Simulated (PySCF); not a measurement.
# Run report: CH$_{7}$GaN$_{2}$, single-point calculation

The run: single-point calculation of CH$_{7}$GaN$_{2}$, SMILES [CH3][Ga]([NH2])[NH2]. Method and program: CCSD(T)/STO-3G, RHF (PySCF 2.14.0).

The geometry comes from this level: PBE0-D4/def2-TZVP.

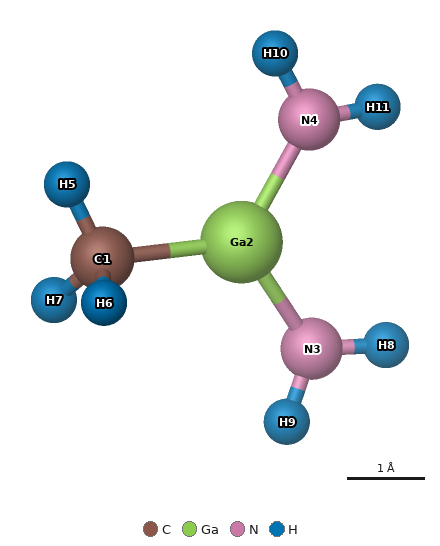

Figure 1. The structure as given in the input (ball-and-stick view, seen at a tilt; atoms are numbered from 1 in the order of the input). Sticks mark near contacts. Bond lengths as drawn: C–Ga 1.96 Å, C–H 1.09 Å, Ga–N 1.82 Å and H–N 1.01 Å.

### Input (run.py)
```python
from pyscf import gto, cc

mol = gto.M(
    atom='''
C     -0.606400     1.659100     0.052900
Ga     0.065300    -0.178100    -0.007400
N      0.086400    -1.247700     1.468900
N      0.708400    -0.928200    -1.538500
H     -0.742600     2.064800    -0.950500
H      0.094000     2.304200     0.588200
H     -1.563600     1.702100     0.576200
H      0.531900    -2.148500     1.500100
H     -0.110200    -0.903600     2.392600
H      0.628000    -0.487200    -2.438000
H      0.974100    -1.894000    -1.623900
''',
    max_memory=1860,
    basis='sto-3g',
    verbose=4,
)

mf = mol.RHF()
mf.conv_tol = 1e-10
mf.kernel()
if not mf.converged:
    mf = mf.newton().run(mf.mo_coeff, mf.mo_occ)

mycc = cc.CCSD(mf, frozen=12)
mycc.kernel()
e_t = mycc.ccsd_t()
energy = mycc.e_tot + e_t
print(f'total energy: {energy:.8f} hartree')
dip = mf.dip_moment()
pop, q = mf.mulliken_pop()
```

Run as:
```bash
OMP_NUM_THREADS=1 python run.py
```

### The program's output
```
PySCF version 2.14.0

[INPUT] num. atoms = 11
[INPUT] num. electrons = 58
[INPUT] charge = 0
[INPUT] spin (= nelec alpha-beta = 2S) = 0
[INPUT] symmetry False subgroup None
[INPUT] Mole.unit = angstrom
[INPUT] Symbol           X                Y                Z      unit          X                Y                Z       unit  Magmom
[INPUT]  1 C     -0.606400000000   1.659100000000   0.052900000000 AA   -1.145929921936   3.135244613266   0.099966511989 Bohr   0.0
[INPUT]  2 Ga     0.065300000000  -0.178100000000  -0.007400000000 AA    0.123399115934  -0.336560222785  -0.013983973322 Bohr   0.0
[INPUT]  3 N      0.086400000000  -1.247700000000   1.468900000000 AA    0.163272337162  -2.357811285620   2.775818704374 Bohr   0.0
[INPUT]  4 N      0.708400000000  -0.928200000000  -1.538500000000 AA    1.338681986642  -1.754043788821  -2.907343642643 Bohr   0.0
[INPUT]  5 H     -0.742600000000   2.064800000000  -0.950500000000 AA   -1.403310620102   3.901906502002  -1.796184681399 Bohr   0.0
[INPUT]  6 H      0.094000000000   2.304200000000   0.588200000000 AA    0.177634255709   4.354306936223   1.111536906469 Bohr   0.0
[INPUT]  7 H     -1.563600000000   1.702100000000   0.576200000000 AA   -2.954775768370   3.216502836622   1.088860192974 Bohr   0.0
[INPUT]  8 H      0.531900000000  -2.148500000000   1.500100000000 AA    1.005145325656  -4.060076578628   2.834778159460 Bohr   0.0
[INPUT]  9 H     -0.110200000000  -0.903600000000   2.392600000000 AA   -0.208247818927  -1.707556526157   4.521358725634 Bohr   0.0
[INPUT] 10 H      0.628000000000  -0.487200000000  -2.438000000000 AA    1.186748006227  -0.920674567888  -4.607152291690 Bohr   0.0
[INPUT] 11 H      0.974100000000  -1.894000000000  -1.623900000000 AA    1.840782217939  -3.579141279926  -3.068726253681 Bohr   0.0

nuclear repulsion = 283.7649213585
number of shells = 24
number of NR pGTOs = 120
number of NR cGTOs = 40
basis = sto-3g
ecp = {}

******** <class 'pyscf.scf.hf.RHF'> ********
method = RHF
initial guess = minao
damping factor = 0
level_shift factor = 0
DIIS = <class 'pyscf.scf.diis.CDIIS'>
diis_start_cycle = 1
diis_space = 8
diis_damp = 0
SCF conv_tol = 1e-10
SCF conv_tol_grad = None
SCF max_cycles = 50
direct_scf = True
direct_scf_tol = 1e-13
Set gradient conv threshold to 1e-05
Initial guess from minao.
init E= -2047.71620047612
  HOMO = -0.446032999813419  LUMO = -0.123231121785521  gap/eV = 8.78389
cycle= 1 E= -2049.71887973569  delta_E=   -2  |g|= 0.615  |ddm|= 3.84
  HOMO = 0.0269347294319472  LUMO = 0.364265148218755  gap/eV = 9.17923
cycle= 2 E= -2049.89070336529  delta_E= -0.172  |g|= 0.109  |ddm|=  1.3
  HOMO = -0.226759703618808  LUMO = 0.276534557620254  gap/eV = 13.69533
cycle= 3 E= -2049.89493007984  delta_E= -0.00423  |g|= 0.0306  |ddm|= 0.185
  HOMO = -0.255510765038213  LUMO = 0.268427422060597  gap/eV = 14.25708
cycle= 4 E= -2049.89534320032  delta_E= -0.000413  |g|= 0.0083  |ddm|= 0.0599
  HOMO = -0.2574641959276  LUMO = 0.268235060857597  gap/eV = 14.30501
cycle= 5 E= -2049.89539607199  delta_E= -5.29e-05  |g|= 0.00259  |ddm|= 0.024
  HOMO = -0.25761871300271  LUMO = 0.268323212565944  gap/eV = 14.31161
cycle= 6 E= -2049.89540538355  delta_E= -9.31e-06  |g|= 0.000831  |ddm|= 0.0134
  HOMO = -0.257655299107868  LUMO = 0.268276586310578  gap/eV = 14.31134
cycle= 7 E= -2049.89540648609  delta_E= -1.1e-06  |g|= 0.000332  |ddm|= 0.00481
  HOMO = -0.257755075823706  LUMO = 0.268244517274561  gap/eV = 14.31318
cycle= 8 E= -2049.89540666276  delta_E= -1.77e-07  |g|= 0.000137  |ddm|= 0.00192
  HOMO = -0.25773933621561  LUMO = 0.268256608192176  gap/eV = 14.31308
cycle= 9 E= -2049.89540669929  delta_E= -3.65e-08  |g|= 4.44e-05  |ddm|= 0.000941
  HOMO = -0.257732784110987  LUMO = 0.268261669826152  gap/eV = 14.31304
cycle= 10 E= -2049.89540670343  delta_E= -4.14e-09  |g|= 2.56e-05  |ddm|= 0.000227
  HOMO = -0.257738722572031  LUMO = 0.268259348035253  gap/eV = 14.31314
cycle= 11 E= -2049.89540670538  delta_E= -1.95e-09  |g|= 1.01e-05  |ddm|= 0.000201
  HOMO = -0.257736188915215  LUMO = 0.268260859608102  gap/eV = 14.31311
cycle= 12 E= -2049.89540670567  delta_E= -2.91e-10  |g|= 3.91e-06  |ddm|= 8.62e-05
  HOMO = -0.257736080454434  LUMO = 0.268260968766864  gap/eV = 14.31311
cycle= 13 E= -2049.89540670571  delta_E= -3.37e-11  |g|= 1.57e-06  |ddm|= 2.71e-05
  HOMO = -0.257736361917777  LUMO = 0.268260814783974  gap/eV = 14.31311
Extra cycle  E= -2049.89540670571  delta_E= -2.27e-12  |g|= 9.99e-07  |ddm|= 4.58e-06
converged SCF energy = -2049.89540670571

******** <class 'pyscf.cc.ccsd.CCSD'> ********
CC2 = 0
CCSD nocc = 17, nmo = 28
frozen orbitals 12
max_cycle = 50
direct = 0
conv_tol = 1e-07
conv_tol_normt = 1e-05
diis_space = 6
diis_start_cycle = 0
diis_start_energy_diff = 1e+09
Init t2, MP2 energy = -2050.09479864259  E_corr(MP2) -0.19939193688038
Init E_corr(CCSD) = -0.199391936881179
cycle = 1  E_corr(CCSD) = -0.224932098098989  dE = -0.0255401612  norm(t1,t2) = 0.0967467
cycle = 2  E_corr(CCSD) = -0.243099161433795  dE = -0.0181670633  norm(t1,t2) = 0.038685
cycle = 3  E_corr(CCSD) = -0.24587857091416  dE = -0.00277940948  norm(t1,t2) = 0.0280383
cycle = 4  E_corr(CCSD) = -0.253956524540671  dE = -0.00807795363  norm(t1,t2) = 0.0162479
cycle = 5  E_corr(CCSD) = -0.253760843031398  dE = 0.000195681509  norm(t1,t2) = 0.00615975
cycle = 6  E_corr(CCSD) = -0.253245585981269  dE = 0.00051525705  norm(t1,t2) = 0.00372204
cycle = 7  E_corr(CCSD) = -0.253332484131243  dE = -8.689815e-05  norm(t1,t2) = 0.00199345
cycle = 8  E_corr(CCSD) = -0.253351268553669  dE = -1.87844224e-05  norm(t1,t2) = 0.0013336
cycle = 9  E_corr(CCSD) = -0.253467547425801  dE = -0.000116278872  norm(t1,t2) = 0.000894565
cycle = 10  E_corr(CCSD) = -0.25351168618662  dE = -4.41387608e-05  norm(t1,t2) = 0.00057854
cycle = 11  E_corr(CCSD) = -0.253490742863063  dE = 2.09433236e-05  norm(t1,t2) = 0.000388494
cycle = 12  E_corr(CCSD) = -0.253478527872455  dE = 1.22149906e-05  norm(t1,t2) = 0.000213781
cycle = 13  E_corr(CCSD) = -0.253467890699947  dE = 1.06371725e-05  norm(t1,t2) = 0.000114822
cycle = 14  E_corr(CCSD) = -0.253461564213863  dE = 6.32648608e-06  norm(t1,t2) = 5.38594e-05
cycle = 15  E_corr(CCSD) = -0.253460894400539  dE = 6.69813324e-07  norm(t1,t2) = 2.81912e-05
cycle = 16  E_corr(CCSD) = -0.253461168245837  dE = -2.73845298e-07  norm(t1,t2) = 1.9123e-05
cycle = 17  E_corr(CCSD) = -0.2534626494858  dE = -1.48123996e-06  norm(t1,t2) = 1.30322e-05
cycle = 18  E_corr(CCSD) = -0.253463350922014  dE = -7.01436215e-07  norm(t1,t2) = 9.06544e-06
cycle = 19  E_corr(CCSD) = -0.253463543321077  dE = -1.92399063e-07  norm(t1,t2) = 6.24795e-06
cycle = 20  E_corr(CCSD) = -0.253463561212382  dE = -1.7891305e-08  norm(t1,t2) = 4.40904e-06
```

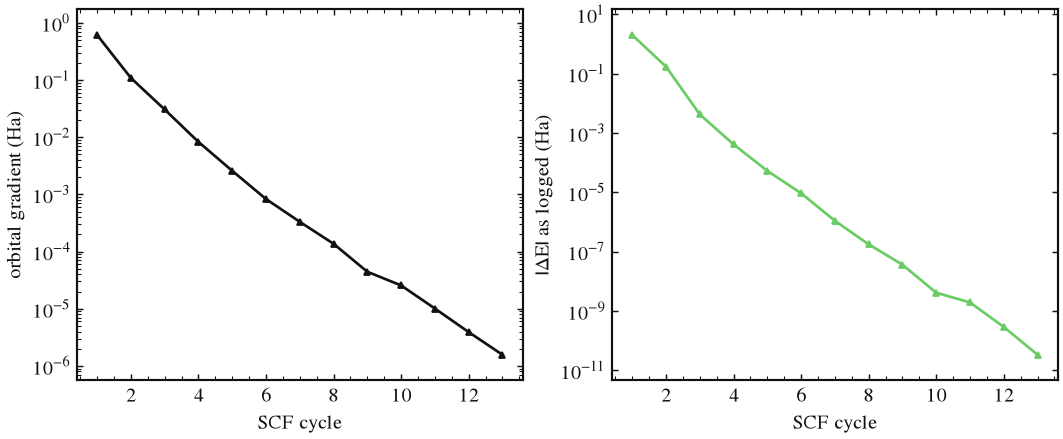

Figure 2. Convergence of the self-consistent field: orbital gradient and size of the energy change against the SCF cycle. The residual falls at every step.

```
CCSD converged
E(CCSD) = -2050.148870266921  E_corr = -0.2534635612123817
CCSD(T) correction = -0.0146787612827325
total energy: -2050.16354903 hartree
Dipole moment(X, Y, Z, Debye):  0.21675, -0.42517,  0.00303
 ** Mulliken pop  **
pop of  0 C 1s            1.99208
pop of  0 C 2s            1.22155
pop of  0 C 2px           1.01002
pop of  0 C 2py           1.11737
pop of  0 C 2pz           0.99406
pop of  1 Ga 1s           1.99999
pop of  1 Ga 2s           1.99922
pop of  1 Ga 3s           1.99857
pop of  1 Ga 4s           1.00593
pop of  1 Ga 2px          1.99960
pop of  1 Ga 2py          1.99962
pop of  1 Ga 2pz          1.99963
pop of  1 Ga 3px          1.97987
pop of  1 Ga 3py          1.98330
pop of  1 Ga 3pz          1.98360
pop of  1 Ga 4px          0.40401
pop of  1 Ga 4py          0.61486
pop of  1 Ga 4pz          0.55611
pop of  1 Ga 3dxy         1.94980
pop of  1 Ga 3dyz         1.92231
pop of  1 Ga 3dz^2        1.93755
pop of  1 Ga 3dxz         1.97108
pop of  1 Ga 3dx2-y2      1.92962
pop of  2 N 1s            1.99505
pop of  2 N 2s            1.51247
pop of  2 N 2px           1.70219
pop of  2 N 2py           1.20221
pop of  2 N 2pz           1.16604
pop of  3 N 1s            1.99504
pop of  3 N 2s            1.51091
pop of  3 N 2px           1.75079
pop of  3 N 2py           1.14677
pop of  3 N 2pz           1.17472
pop of  4 H 1s            0.95505
pop of  5 H 1s            0.95396
pop of  6 H 1s            0.95368
pop of  7 H 1s            0.85336
pop of  8 H 1s            0.85259
pop of  9 H 1s            0.85235
pop of  10 H 1s           0.85308
 ** Mulliken atomic charges  **
charge of    0C =     -0.33508
charge of    1Ga =      0.76532
charge of    2N =     -0.57795
charge of    3N =     -0.57822
charge of    4H =      0.04495
charge of    5H =      0.04604
charge of    6H =      0.04632
charge of    7H =      0.14664
charge of    8H =      0.14741
charge of    9H =      0.14765
charge of   10H =      0.14692
```

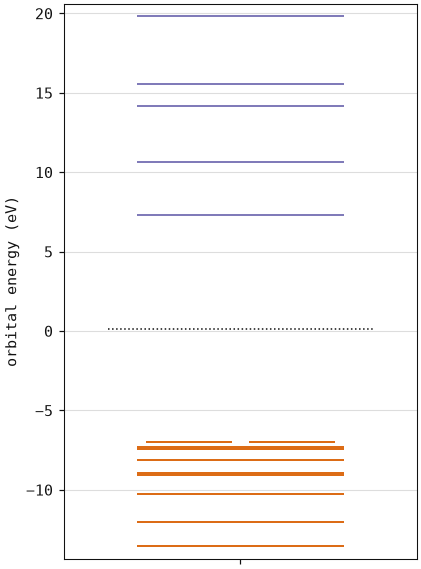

Figure 3. Orbital energies near the frontier (SCF reference); the dotted line parts filled from empty levels, and levels within 0.02 eV of each other stand side by side. Highest filled −7.01 eV, lowest empty 7.30 eV, 14.31 eV apart.

### Summary

| quantity | value |
| --- | --- |
| outcome | converged |
| total energy | −2050.163549 hartree |
| SCF energy | −2049.895407 hartree |
| correlation energy | −0.268142 hartree |
| (T) correction | −0.014679 hartree |
| basis functions | 40 |
| T1 diagnostic | 0.029 |
| HOMO of the SCF reference | −7.01 eV |
| LUMO of the SCF reference | 7.30 eV |
| hardware | 1 thread of Intel Xeon @ 2.50GHz (Skylake/Cascade Lake), 189 GiB of memory available, shared host |
| wall time | 3 s |
| peak memory | 0.13 GiB |

### Notes

Also noted for this run: large T1 diagnostic.
